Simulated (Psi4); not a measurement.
# U-wB97X/def2-TZVPP run of BNH3 (SMILES B[NH])

Aim: the vertical ionisation energy of BNH3 at U-wB97X/def2-TZVPP, from 2 runs. Input form: a Python script.

The calculation is run with Psi4 1.11.

1 further run of the same task is left out (set aside as unsound or not needed).

### 1 The molecule

BNH3: 5 atoms, total charge 0, spin state doublet. As SMILES, `B[NH]`. The shape is that of a PBE0-D4/def2-TZVP optimisation.

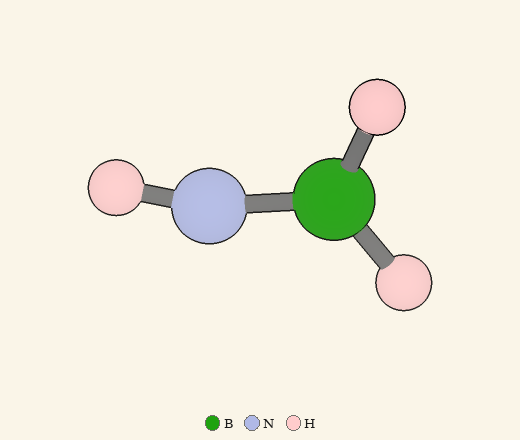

Viewed from a chosen angle; boron green, nitrogen light blue, hydrogen pink.

### 2 A single-point energy at U-wB97X/def2-TZVPP

File bh3n.xyz:

```xyz
5
BH3N
B     -0.310800    -0.370100    -0.091600
N      0.531200     0.655200    -0.019800
H     -0.414800    -1.107400     0.862500
H     -0.964100    -0.573100    -1.081900
H      1.208400     1.321700     0.289300
```

File job.py:

```python
import psi4

psi4.set_memory(1600000000)
psi4.set_num_threads(1)
psi4.set_output_file('bh3n.out', False)

with open('bh3n.xyz') as f:
    atoms = ''.join(f.readlines()[2:])
mol = psi4.geometry('0 2\n' + atoms + 'symmetry c1')

options = {'basis': 'def2-TZVPP', 'reference': 'uks', 'puream': True, 'e_convergence': 1e-09, 'd_convergence': 1e-08, 'scf_type': 'pk', 'dft_radial_points': 99, 'dft_spherical_points': 590, 'maxiter': 200}
psi4.set_options(options)

e_tot, wfn = psi4.energy("wb97x", molecule=mol, return_wfn=True)
print(f'wb97x energy: {e_tot:.10f} Eh')
for k, v in sorted(psi4.core.scalar_variables().items()):
    print(f'{k:45s} {v:18.10f}')
```

Started as:

```
$ python job.py
```

bh3n.out:

```text
[...]
  Running in c1 symmetry.
[...]
  Nuclear repulsion =   27.148135806541628
[...]
  Multiplicity = 2
[...]
  Nalpha       = 8
  Nbeta        = 7
[...]
    Number of basis functions: 104
[...]
   @UKS iter   1:   -81.19224805002627   -6.95487e-01   5.67141e-03 DIIS/ADIIS
[...]
   @UKS iter  13:   -81.35606532379890   -2.82796e-11   6.46978e-09 DIIS
[...]
   @S^2 Observed:                7.588234715E-01
[...]
    Orbital Energies [Eh]
    ---------------------
    Alpha Occupied:
       1A    -14.421958     2A     -6.830120     3A     -0.993787
       4A     -0.690104     5A     -0.541555     6A     -0.519567
       7A     -0.429459     8A     -0.377017
    Alpha Virtual:
       9A      0.086715    10A      0.119704    11A      0.157224
      12A      0.172123    13A      0.186370    14A      0.230959
      15A      0.244419    16A      0.292061    17A      0.390625
      18A      0.432641    19A      0.464765    20A      0.479193
      21A      0.494795    22A      0.528385    23A      0.553028
      24A      0.606451    25A      0.607305    26A      0.674268
[...]
  @UKS Final Energy:   -81.35606532379890
   => Energetics <=
    Nuclear Repulsion Energy =             27.1481358065416281
    One-Electron Energy =                -162.5008351099754691
    Two-Electron Energy =                  62.2438197503706334
    DFT Exchange-Correlation Energy =      -8.2471857707356957
    Empirical Dispersion Energy =           0.0000000000000000
    VV10 Nonlocal Energy =                  0.0000000000000000
    Total Energy =                        -81.3560653237989015
[...]
 Multipole Moments:
 ------------------------------------------------------------------------------------
     Multipole            Electronic (a.u.)      Nuclear  (a.u.)        Total (a.u.)
 ------------------------------------------------------------------------------------
 L = 1.  Multiply by 2.5417464519 to convert [e a0] to [Debye]
 Dipole X            :          0.4912363           -0.1195010            0.3717352
 Dipole Y            :          0.6686998           -0.2989976            0.3697022
 Dipole Z            :         -0.0693900            0.2333867            0.1639966
 Magnitude           :                                                    0.5493284
[...]
```

On the terminal:

```text
wb97x energy: -81.3560653238 Eh
CURRENT ENERGY                                    -81.3560653238
CURRENT REFERENCE ENERGY                          -81.3560653238
DD SOLVATION ENERGY                                 0.0000000000
DFT FUNCTIONAL TOTAL ENERGY                       -81.3560653238
DFT TOTAL ENERGY                                  -81.3560653238
DFT VV10 ENERGY                                     0.0000000000
DFT XC ENERGY                                      -8.2471857707
GRID ELECTRONS ALPHA                                8.0000000007
GRID ELECTRONS BETA                                 6.9999999994
GRID ELECTRONS TOTAL                               15.0000000001
NUCLEAR REPULSION ENERGY                           27.1481358065
ONE-ELECTRON ENERGY                              -162.5008351100
PCM POLARIZATION ENERGY                             0.0000000000
PE ENERGY                                           0.0000000000
SCF ITERATION ENERGY                              -81.3560653238
SCF ITERATIONS                                     13.0000000000
SCF TOTAL ENERGY                                  -81.3560653238
TWO-ELECTRON ENERGY                                62.2438197504
XC GRID RADIAL POINTS                              99.0000000000
XC GRID SPHERICAL POINTS                          590.0000000000
XC GRID TOTAL POINTS                           281784.0000000000
```

Wall time 29 s (1 thread of Intel Xeon Platinum 8375C at 2.90GHz (Ice Lake), shared host); peak memory 0.76 GiB.

### 3 The singlet cation

File bh3n.py:

```python
import psi4

psi4.set_memory('1600 MB')
psi4.set_num_threads(1)
psi4.set_output_file('run.log', False)

molecule = psi4.geometry("""
1 1
B     -0.310800    -0.370100    -0.091600
N      0.531200     0.655200    -0.019800
H     -0.414800    -1.107400     0.862500
H     -0.964100    -0.573100    -1.081900
H      1.208400     1.321700     0.289300
symmetry c1
no_reorient
no_com
""")

psi4.set_options({
    'basis': 'def2-TZVPP',
    'reference': 'rks',
    'puream': True,
    'e_convergence': 1e-09,
    'd_convergence': 1e-08,
    'scf_type': 'pk',
    'dft_radial_points': 99,
    'dft_spherical_points': 590,
})

result, w = psi4.energy("wb97x", return_wfn=True)
print(f'wb97x energy: {result:.10f} Eh')
```

Started as:

```
$ python bh3n.py
```

run.log:

```text
[...]
  Running in c1 symmetry.
[...]
  Nuclear repulsion =   27.148135806541628
[...]
  Multiplicity = 1
[...]
  Nalpha       = 7
  Nbeta        = 7
[...]
    Number of basis functions: 104
[...]
   @RKS iter   1:   -80.89435087733972   -3.97590e-01   3.47141e-03 DIIS/ADIIS
[...]
   @RKS iter  11:   -80.96384990677605   -6.08225e-12   6.44221e-09 DIIS
[...]
    Orbital Energies [Eh]
    ---------------------
    Doubly Occupied:
       1A    -14.792584     2A     -7.148554     3A     -1.297343
       4A     -1.002980     5A     -0.835657     6A     -0.788851
       7A     -0.738596
[...]
  @RKS Final Energy:   -80.96384990677605
   => Energetics <=
    Nuclear Repulsion Energy =             27.1481358065416281
    One-Electron Energy =                -157.6646025618569524
    Two-Electron Energy =                  57.6092707364008447
    DFT Exchange-Correlation Energy =      -8.0566538878615699
    Empirical Dispersion Energy =           0.0000000000000000
    VV10 Nonlocal Energy =                  0.0000000000000000
    Total Energy =                        -80.9638499067760478
[...]
 Multipole Moments:
 ------------------------------------------------------------------------------------
     Multipole            Electronic (a.u.)      Nuclear  (a.u.)        Total (a.u.)
 ------------------------------------------------------------------------------------
 L = 1.  Multiply by 2.5417464519 to convert [e a0] to [Debye]
 Dipole X            :         -3.5004848            3.7679249            0.2674402
 Dipole Y            :         -4.2615924            4.4920680            0.2304756
 Dipole Z            :          1.0717783           -0.9953188            0.0764596
 Magnitude           :                                                    0.3612330
[...]
```

On the terminal:

```text
wb97x energy: -80.9638499068 Eh
```

Run time: 18 s. Hardware: 1 thread of Intel Xeon Platinum 8375C at 2.90GHz (Ice Lake), shared host; peak memory 0.75 GiB.

### 4 Outcome

At U-wB97X/def2-TZVPP:

| quantity | value |
| --- | --- |
| doublet BNH3: total energy | -81.35607 Eh |
| doublet BNH3: dipole moment | 1.40 D |
| doublet BNH3: HOMO energy (highest over α and β) | -10.26 eV |
| doublet BNH3: LUMO energy (lowest over α and β) | -0.90 eV |
| doublet BNH3: ⟨S²⟩ | 0.759 |
| singlet cation: total energy | -80.96385 Eh |
| singlet cation: HOMO energy | -20.10 eV |
| singlet cation: LUMO energy | -10.86 eV |
| singlet cation: HOMO–LUMO gap | 9.24 eV |
| vertical ionisation energy (to the singlet cation) | 10.673 eV |

What this shows: Removing an electron at fixed nuclei costs 10.67 eV (1030 kJ/mol). Only the singlet of the ionised species was computed; a triplet could lie lower.
